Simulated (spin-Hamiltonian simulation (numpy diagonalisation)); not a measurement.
# A muon and two ¹H nuclei

Without an applied field, a muon's spin precesses in the fields of nearby nuclear moments. The curve is computed for a muon at rest with two ¹H nuclei on opposite sides, both 0.96 Å away, averaged over a powder.

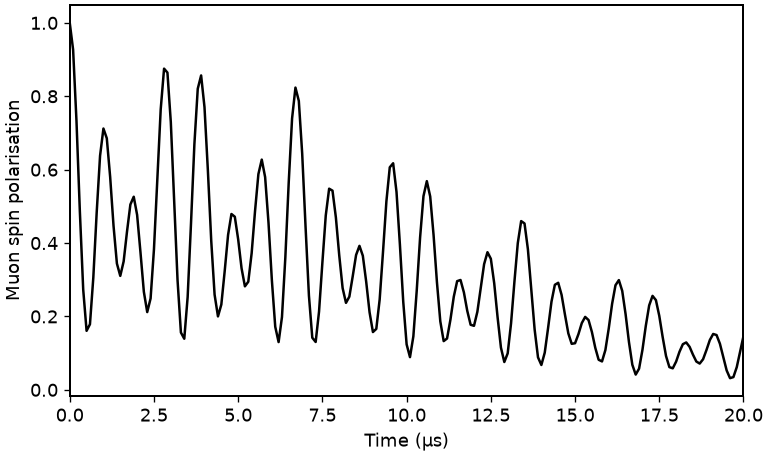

The polarisation first falls to 0.16 at 0.5 µs. The beat pattern contains several frequencies, the strongest near 1.04 and 0.74 MHz. They scale with the dipolar frequency (μ₀/4π) h γ_μ γ_n / r³, 0.438 MHz for the ¹H nuclei, and so with 1/r³: with all distances 1 % longer the oscillation would be about 3 % slower. For this arrangement of nuclei a share of 0.49 doesn't oscillate. The whole curve is multiplied by a slow Gaussian damping (0.092 µs⁻¹) that stands for all other nuclei, so it tends to zero at long times.
